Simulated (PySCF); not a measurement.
Run report: C5H6MoN2O2, geometry relaxation

- system: C5H6MoN2O2 (MoCp(NO)2H), SMILES [H][Mo-]1234(<-[N]#[O+])(<-[N]#[O+])<-[cH]5[cH]->1[cH]->2[cH-]->3[cH]->45
- method: PBE0-D3(BJ)/def2-SVP geometry optimisation, gas phase (PySCF 2.14.0)

It belongs to a series of runs on one base structure; here: ligand: Cl to H.

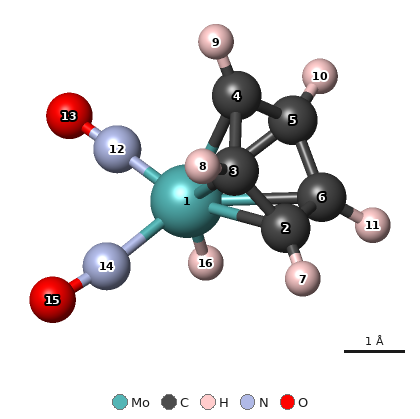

Fig. 1: The structure as given in the input (ball-and-stick view, seen at a tilt; atoms are numbered from 1 in the order of the input). Sticks mark near contacts. Bond lengths as drawn: C–C 1.39 to 1.55 Å, C–H 1.01 to 1.12 Å, C–Mo 2.25 to 2.37 Å, H–Mo 1.53 Å, Mo–N 1.72 to 1.86 Å and N–O 1.12 to 1.14 Å.

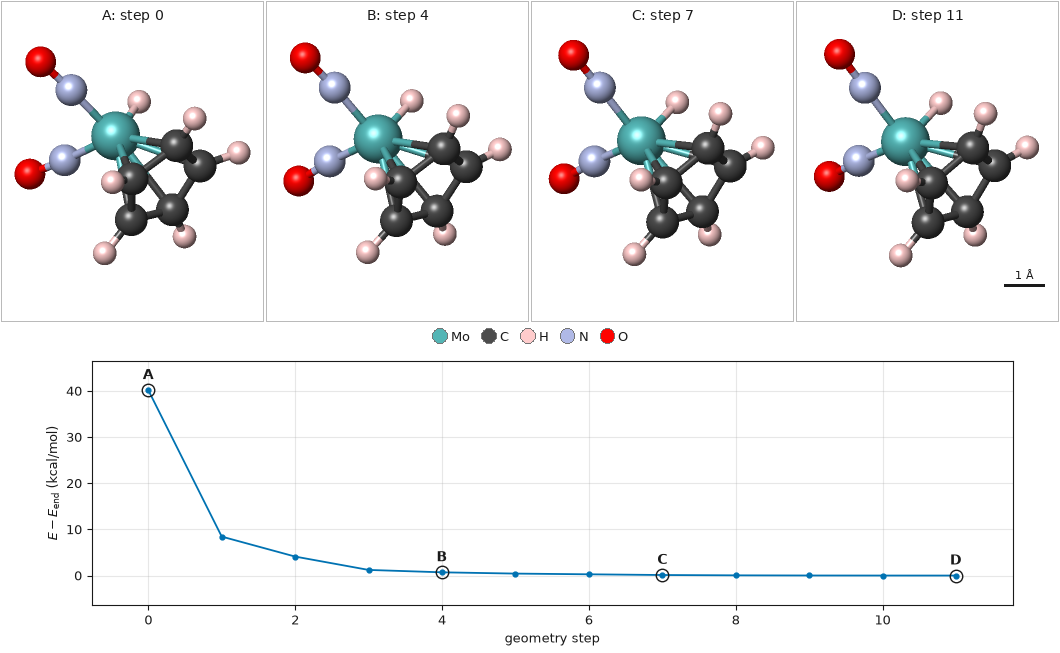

Fig. 2: Frames of the relaxation (ball-and-stick view, seen at a tilt) above the curves, on which the letters mark them (steps are counted from 0).

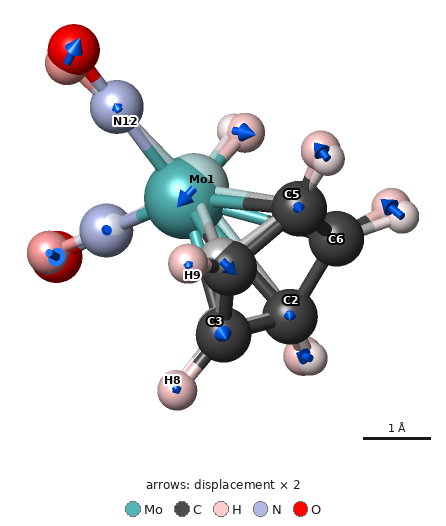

Fig. 3: Start (faint) and end (solid) with the displacements as blue arrows, magnified 2 times (ball-and-stick view, seen at a tilt). The two geometries are laid on each other by the best rigid fit. The largest move after the best rigid fit is that of O15, 0.26 Å. Largest moves by element: O 0.26 Å, H 0.25 Å, Mo 0.20 Å, C 0.17 Å, N 0.08 Å. Among the contacts that change: Mo1–H16 1.530 → 1.686 Å, C3–C4 1.546 → 1.421 Å, Mo1–C5 2.255 → 2.376 Å, Mo1–N12 1.722 → 1.812 Å. Among the angles that change: Mo1–C4–H9 134.9° → 120.8°, Mo1–C2–H7 134.3° → 121.3°, Mo1–C5–H10 133.3° → 121.3°. After 11 geometry steps the energy has fallen by 40.2 kcal/mol. The largest force component goes from 8.2 to 0.021 eV/Å. (Atoms are counted from 1 in the order of the input.)

The input that produced these results follows, with the program's output.

Input:
```
{"job": {"xc": "PBE0", "basis": "def2-SVP", "d3": "d3bj", "grid": 1, "maxiter": 30, "shake": 0.03, "kind": "geom"}, "charge": 0, "multiplicity": 1}
Mo     0.005080    -0.177170    -0.896400
C     -1.296470     0.049310     1.068330
C     -0.309380     1.032830     1.075350
C      1.090910     0.377100     1.095280
C      0.730850    -1.047650     1.052870
C     -0.673290    -1.194070     1.076610
H     -2.305050     0.247310     1.257670
H     -0.349040     2.118210     1.246500
H      1.953130     0.846160     1.329280
H      1.468460    -1.811010     1.302750
H     -1.200050    -2.164160     1.240170
N      1.372830    -0.117910    -1.941240
O      2.255750    -0.016800    -2.628460
N     -0.819820     1.119990    -1.947020
O     -1.204350     1.970460    -2.609110
H     -0.753900    -1.266550    -1.656170
```

The first line tells a small driver script what to run in PySCF; the rest is the geometry in Å.

Run as:
```bash
OMP_NUM_THREADS=1 python <driver script> task.json out
```

Log:
```
step   0  E = -521.36384218  max force = 0.158516
step   1  E = -521.41440144  max force = 0.030739
step   2  E = -521.42129968  max force = 0.017386
step   3  E = -521.42590934  max force = 0.010540
step   4  E = -521.42673586  max force = 0.007723
step   5  E = -521.42717597  max force = 0.003865
step   6  E = -521.42742143  max force = 0.003401
step   7  E = -521.42766927  max force = 0.002778
step   8  E = -521.42778058  max force = 0.002126
step   9  E = -521.42783371  max force = 0.000810
step  10  E = -521.42785048  max force = 0.000911
step  11  E = -521.42785528  max force = 0.000400
optimisation converged
```

Trajectory as extended XYZ (Å, eV, eV/Å), 12 frames, from step=0 to step=11:
```
16
Properties=species:S:1:pos:R:3:forces:R:3 step=0 energy=-14187.03277
Mo    0.0051   -0.1772   -0.8964   -2.2751   5.5301   2.0575
C    -1.2965    0.0493    1.0683    1.0128   0.3735   0.5394
C    -0.3094    1.0328    1.0754    4.6190   0.2983   0.7810
C     1.0909    0.3771    1.0953   -8.1512  -2.3467  -0.5018
C     0.7308   -1.0476    1.0529    1.7014   1.1198   1.6542
C    -0.6733   -1.1941    1.0766   -0.2660  -2.4288   0.5835
H    -2.3051    0.2473    1.2577   -1.8844   0.1801  -0.1545
H    -0.3490    2.1182    1.2465   -0.5685  -0.2778  -0.4494
H     1.9531    0.8462    1.3293    3.2977   1.5688   0.3457
H     1.4685   -1.8110    1.3028   -0.1523  -0.3075  -0.4569
H    -1.2001   -2.1642    1.2402    0.4384   0.7154  -0.4641
N     1.3728   -0.1179   -1.9412   -1.1223  -1.1056  -0.0616
O     2.2557   -0.0168   -2.6285    4.0880   0.5965  -2.7129
N    -0.8198    1.1200   -1.9470    1.3353  -2.0409   0.6987
O    -1.2044    1.9705   -2.6091   -0.6527   1.0675  -0.4103
H    -0.7539   -1.2666   -1.6562   -1.4204  -2.9429  -1.4486
16
Properties=species:S:1:pos:R:3:forces:R:3 step=1 energy=-14188.40855
Mo   -0.0127   -0.1387   -0.9077    0.1178   0.6208  -1.5807
C    -1.2762    0.0743    1.1213   -0.7615   0.0720   0.2122
C    -0.2693    1.0657    1.1191    1.4377  -0.8379   0.2866
C     0.9826    0.3630    1.1255   -0.2506   0.2432   0.5698
C     0.7320   -1.0485    1.1134    0.1838   0.5195   0.7518
C    -0.6752   -1.2098    1.1141    0.0400  -0.1972   0.2373
H    -2.3357    0.2828    1.2786   -0.0459  -0.1390  -0.4046
H    -0.3189    2.1462    1.2495   -0.3938  -0.0273  -0.2741
H     1.9263    0.8631    1.3389    0.2227  -0.1454  -0.4373
H     1.4781   -1.8186    1.3133   -0.0538  -0.0464  -0.3706
H    -1.1892   -2.1617    1.2215   -0.1323  -0.0204  -0.2435
N     1.4386   -0.1120   -2.0484   -0.9316  -0.2901   0.8080
O     2.3794   -0.0015   -2.7111    0.1625   0.0360  -0.0889
N    -0.8093    1.1104   -1.9445    0.4121  -0.5647   0.0807
O    -1.2387    1.9874   -2.5589   -0.3736   0.4684  -0.1553
H    -0.8459   -1.4359   -1.7581    0.3663   0.3086   0.6086
16
Properties=species:S:1:pos:R:3:forces:R:3 step=2 energy=-14188.59627
Mo   -0.0111   -0.1203   -0.9031    0.0050   0.2827  -0.8940
C    -1.2921    0.0734    1.1134    0.1501  -0.0688   0.1468
C    -0.2428    1.0370    1.1268    0.0578   0.2547   0.2158
C     1.0014    0.3666    1.1363    0.1802  -0.0306   0.5535
C     0.7361   -1.0321    1.1411   -0.0578  -0.1615   0.3929
C    -0.6768   -1.2087    1.1196    0.1521   0.0080   0.1515
H    -2.3629    0.2797    1.2069    0.1835  -0.0498  -0.2655
H    -0.3202    2.1173    1.2224   -0.2822   0.0966  -0.2103
H     1.9704    0.8577    1.2897   -0.1698  -0.2120  -0.3158
H     1.4808   -1.8106    1.2979   -0.0175  -0.1031  -0.2811
H    -1.1939   -2.1619    1.1821   -0.0503  -0.0838  -0.1537
N     1.4267   -0.1138   -2.0285   -0.2158  -0.1799   0.2788
O     2.3788   -0.0096   -2.6834   -0.0636  -0.0201   0.0543
N    -0.8125    1.1176   -1.9377    0.0113  -0.0184  -0.0857
O    -1.2826    2.0019   -2.5204   -0.1340   0.1029  -0.0164
H    -0.8334   -1.4284   -1.6966    0.2511   0.1832   0.4290
16
Properties=species:S:1:pos:R:3:forces:R:3 step=3 energy=-14188.72170
Mo   -0.0085   -0.0897   -0.8917   -0.1246   0.4918   0.0901
C    -1.2737    0.0737    1.1016    0.2270  -0.1135   0.1863
C    -0.2252    1.0480    1.1471   -0.5142  -0.0620   0.0096
C     1.0090    0.3622    1.1743    0.5291   0.0154   0.2155
C     0.7482   -1.0382    1.1701   -0.3691  -0.0574  -0.0054
C    -0.6646   -1.2147    1.1222    0.0975   0.1805  -0.0435
H    -2.3464    0.2707    1.0990    0.0667   0.0263  -0.0519
H    -0.3658    2.1283    1.1710    0.0333  -0.0095  -0.0367
H     1.9997    0.8265    1.2416   -0.2164  -0.0984  -0.0724
H     1.4869   -1.8345    1.2385    0.0428  -0.0053  -0.0931
H    -1.1898   -2.1681    1.1097    0.0065   0.0028  -0.0176
N     1.4113   -0.1148   -1.9976    0.5420  -0.0839  -0.3597
O     2.3760   -0.0304   -2.6427   -0.1360  -0.0636   0.1051
N    -0.8320    1.1397   -1.9286   -0.3299   0.1752  -0.0553
O    -1.3614    2.0226   -2.4712    0.1823  -0.2289   0.0841
H    -0.7980   -1.4152   -1.5770   -0.0372  -0.1698   0.0449
16
Properties=species:S:1:pos:R:3:forces:R:3 step=4 energy=-14188.74419
Mo   -0.0060   -0.0732   -0.8885    0.1197   0.3971   0.0820
C    -1.2731    0.0705    1.1081    0.1766  -0.0891   0.0935
C    -0.2306    1.0456    1.1604   -0.2286  -0.0277  -0.0140
C     1.0134    0.3631    1.1901    0.0375  -0.0012   0.0333
C     0.7453   -1.0358    1.1680   -0.0967  -0.0993  -0.0324
C    -0.6627   -1.2139    1.1163   -0.0198   0.0610  -0.0817
H    -2.3438    0.2663    1.0861   -0.0014   0.0359  -0.0089
H    -0.3841    2.1239    1.1741    0.0727   0.0158   0.0120
H     2.0026    0.8211    1.2393   -0.0749  -0.0029  -0.0050
H     1.4850   -1.8339    1.2051    0.0283   0.0040  -0.0375
H    -1.1868   -2.1674    1.0815    0.0167   0.0011   0.0137
N     1.4244   -0.1107   -1.9973    0.2150  -0.0552  -0.1534
O     2.3935   -0.0452   -2.6369   -0.1190  -0.0513   0.0923
N    -0.8441    1.1485   -1.9239   -0.1764   0.0219  -0.0307
O    -1.3797    2.0248   -2.4684    0.0816  -0.0983   0.0228
H    -0.7876   -1.4176   -1.5475   -0.0312  -0.1119   0.0142
16
Properties=species:S:1:pos:R:3:forces:R:3 step=5 energy=-14188.75617
Mo   -0.0012   -0.0515   -0.8847    0.1570   0.1988   0.0856
C    -1.2716    0.0656    1.1158   -0.0353  -0.0553  -0.0130
C    -0.2383    1.0435    1.1781   -0.0367   0.0157  -0.0057
C     1.0083    0.3632    1.2048   -0.0672  -0.0705  -0.0747
C     0.7439   -1.0368    1.1570    0.0566  -0.0350  -0.0394
C    -0.6615   -1.2159    1.1006   -0.0523  -0.0327  -0.0649
H    -2.3413    0.2636    1.0827   -0.0278   0.0119   0.0160
H    -0.3925    2.1218    1.1971    0.0571   0.0051   0.0383
H     1.9931    0.8218    1.2481    0.0577   0.0562   0.0351
H     1.4887   -1.8320    1.1643    0.0020   0.0157   0.0075
H    -1.1824   -2.1698    1.0448    0.0006  -0.0011   0.0288
N     1.4371   -0.1031   -1.9925   -0.0697  -0.0306   0.0399
O     2.4106   -0.0644   -2.6245   -0.0021  -0.0331   0.0029
N    -0.8562    1.1562   -1.9226   -0.0186  -0.0694  -0.0359
O    -1.3968    2.0209   -2.4774   -0.0343   0.0270  -0.0349
H    -0.7742   -1.4168   -1.5252    0.0130  -0.0026   0.0143
16
Properties=species:S:1:pos:R:3:forces:R:3 step=6 energy=-14188.76285
Mo    0.0038   -0.0308   -0.8807    0.0785   0.1407   0.0278
C    -1.2745    0.0607    1.1199   -0.0680  -0.0340  -0.0547
C    -0.2451    1.0400    1.1959    0.1080  -0.0009  -0.0007
C     1.0050    0.3612    1.2152   -0.1293  -0.0363  -0.0969
C     0.7442   -1.0384    1.1446    0.0591   0.0005  -0.0332
C    -0.6616   -1.2190    1.0837   -0.0250  -0.0465  -0.0389
H    -2.3443    0.2605    1.0831   -0.0171  -0.0126   0.0258
H    -0.3935    2.1186    1.2310    0.0194  -0.0011   0.0370
H     1.9875    0.8237    1.2633    0.0680   0.0510   0.0453
H     1.4937   -1.8291    1.1327   -0.0138   0.0008   0.0274
H    -1.1792   -2.1736    1.0138   -0.0082  -0.0006   0.0265
N     1.4451   -0.0945   -1.9857   -0.1749  -0.0285   0.1233
O     2.4212   -0.0825   -2.6132    0.0655  -0.0185  -0.0519
N    -0.8645    1.1632   -1.9281    0.0680  -0.1062  -0.0067
O    -1.4132    2.0136   -2.4962   -0.0641   0.0455  -0.0413
H    -0.7590   -1.4075   -1.5129    0.0340   0.0466   0.0112
16
Properties=species:S:1:pos:R:3:forces:R:3 step=7 energy=-14188.76959
Mo    0.0108    0.0007   -0.8752    0.0034   0.0508   0.0113
C    -1.2785    0.0540    1.1229   -0.0844   0.0045  -0.0739
C    -0.2516    1.0341    1.2222    0.1379  -0.0043   0.0018
C     0.9990    0.3575    1.2285   -0.0451   0.0140  -0.0614
C     0.7435   -1.0400    1.1264    0.0367  -0.0134  -0.0200
C    -0.6632   -1.2236    1.0577    0.0330  -0.0162   0.0097
H    -2.3485    0.2553    1.0868   -0.0049  -0.0303   0.0275
H    -0.3910    2.1125    1.2874   -0.0350  -0.0067   0.0197
H     1.9794    0.8259    1.2920    0.0319   0.0102   0.0385
H     1.4979   -1.8252    1.0950   -0.0229  -0.0187   0.0366
H    -1.1772   -2.1787    0.9717   -0.0134   0.0048   0.0132
N     1.4525   -0.0816   -1.9752   -0.1429  -0.0372   0.1223
O     2.4296   -0.1084   -2.6004    0.0760  -0.0010  -0.0694
N    -0.8694    1.1712   -1.9405    0.0608  -0.0498  -0.0068
O    -1.4326    1.9968   -2.5309   -0.0602   0.0353  -0.0407
H    -0.7350   -1.3845   -1.5017    0.0290   0.0580  -0.0086
16
Properties=species:S:1:pos:R:3:forces:R:3 step=8 energy=-14188.77262
Mo    0.0150    0.0196   -0.8726   -0.0509   0.0657  -0.0243
C    -1.2817    0.0526    1.1223   -0.0113   0.0110  -0.0500
C    -0.2532    1.0309    1.2369    0.1093  -0.0069   0.0044
C     0.9972    0.3542    1.2362    0.0024   0.0499  -0.0136
C     0.7434   -1.0419    1.1178   -0.0186  -0.0003  -0.0111
C    -0.6642   -1.2237    1.0441    0.0371  -0.0219   0.0295
H    -2.3522    0.2528    1.0910    0.0054  -0.0282   0.0179
H    -0.3892    2.1081    1.3228   -0.0477  -0.0043   0.0008
H     1.9769    0.8242    1.3158   -0.0036  -0.0146   0.0172
H     1.4976   -1.8269    1.0830   -0.0235  -0.0202   0.0265
H    -1.1781   -2.1782    0.9525   -0.0131   0.0011  -0.0040
N     1.4555   -0.0761   -1.9689   -0.0453  -0.0378   0.0542
O     2.4308   -0.1252   -2.5967    0.0313   0.0067  -0.0359
N    -0.8690    1.1765   -1.9534    0.0334  -0.0209   0.0145
O    -1.4422    1.9832   -2.5612   -0.0146  -0.0114  -0.0112
H    -0.7207   -1.3641   -1.5033    0.0098   0.0321  -0.0149
16
Properties=species:S:1:pos:R:3:forces:R:3 step=9 energy=-14188.77406
Mo    0.0173    0.0307   -0.8718   -0.0260   0.0330   0.0113
C    -1.2814    0.0541    1.1207   -0.0049   0.0198  -0.0193
C    -0.2513    1.0310    1.2441    0.0308  -0.0099   0.0030
C     0.9975    0.3535    1.2412    0.0242   0.0270   0.0194
C     0.7412   -1.0418    1.1160   -0.0073  -0.0183  -0.0081
C    -0.6660   -1.2228    1.0383    0.0373   0.0101   0.0361
H    -2.3522    0.2525    1.0943    0.0018  -0.0091   0.0064
H    -0.3891    2.1072    1.3408   -0.0366  -0.0028  -0.0105
H     1.9777    0.8214    1.3327   -0.0167  -0.0238  -0.0016
H     1.4920   -1.8300    1.0849   -0.0068  -0.0134   0.0118
H    -1.1819   -2.1763    0.9447   -0.0025   0.0069  -0.0126
N     1.4566   -0.0759   -1.9657    0.0416  -0.0271  -0.0222
O     2.4293   -0.1365   -2.5976   -0.0154   0.0070   0.0060
N    -0.8651    1.1776   -1.9629   -0.0190   0.0208  -0.0045
O    -1.4445    1.9696   -2.5844    0.0100  -0.0229  -0.0003
H    -0.7144   -1.3482   -1.5088   -0.0104   0.0027  -0.0148
16
Properties=species:S:1:pos:R:3:forces:R:3 step=10 energy=-14188.77452
Mo    0.0182    0.0336   -0.8717   -0.0036   0.0210   0.0085
C    -1.2813    0.0580    1.1194    0.0249   0.0006  -0.0018
C    -0.2492    1.0328    1.2447   -0.0033   0.0016   0.0044
C     0.9986    0.3534    1.2440    0.0186   0.0160   0.0206
C     0.7404   -1.0419    1.1188   -0.0194   0.0022  -0.0075
C    -0.6664   -1.2194    1.0396    0.0007  -0.0099   0.0205
H    -2.3521    0.2556    1.0947    0.0024   0.0009   0.0004
H    -0.3906    2.1085    1.3417   -0.0100   0.0011  -0.0099
H     1.9797    0.8179    1.3397   -0.0096  -0.0098  -0.0075
H     1.4880   -1.8335    1.0923   -0.0017  -0.0006   0.0038
H    -1.1846   -2.1715    0.9456   -0.0007  -0.0007  -0.0128
N     1.4575   -0.0797   -1.9650    0.0469  -0.0094  -0.0380
O     2.4287   -0.1436   -2.5989   -0.0266   0.0009   0.0206
N    -0.8626    1.1767   -1.9684   -0.0202   0.0139   0.0002
O    -1.4437    1.9611   -2.5978    0.0167  -0.0221   0.0051
H    -0.7151   -1.3418   -1.5124   -0.0150  -0.0059  -0.0066
16
Properties=species:S:1:pos:R:3:forces:R:3 step=11 energy=-14188.77465
Mo    0.0188    0.0337   -0.8713    0.0142   0.0027   0.0058
C    -1.2802    0.0618    1.1188    0.0039  -0.0044   0.0027
C    -0.2473    1.0357    1.2438   -0.0180   0.0008   0.0027
C     0.9996    0.3549    1.2458   -0.0010  -0.0041   0.0102
C     0.7387   -1.0405    1.1223   -0.0003  -0.0055  -0.0077
C    -0.6678   -1.2169    1.0421   -0.0024   0.0084   0.0106
H    -2.3508    0.2600    1.0938   -0.0010   0.0071  -0.0019
H    -0.3910    2.1115    1.3374    0.0044   0.0014  -0.0055
H     1.9815    0.8167    1.3415    0.0001  -0.0003  -0.0059
H     1.4843   -1.8340    1.0990    0.0047   0.0036   0.0008
H    -1.1876   -2.1681    0.9470    0.0035   0.0013  -0.0065
N     1.4584   -0.0849   -1.9647    0.0192  -0.0009  -0.0206
O     2.4291   -0.1514   -2.5988   -0.0140  -0.0026   0.0134
N    -0.8605    1.1740   -1.9717   -0.0110   0.0031   0.0012
O    -1.4414    1.9539   -2.6066    0.0083  -0.0087   0.0008
H    -0.7181   -1.3403   -1.5120   -0.0107  -0.0020  -0.0001
```

Key numbers:

```tsv
quantity	value
outcome	converged
total energy	−521.427855 hartree
dipole moment	3.63 D
point group	Cs
hardware	1 CPU thread, shared host
wall time	4.4 min
peak memory	0.86 GiB
```

Remarks:

The run takes a singlet; with an open-shell metal another spin state may lie lower.

Hardware used: one thread of Arm Neoverse V2. The machine was shared with other jobs.
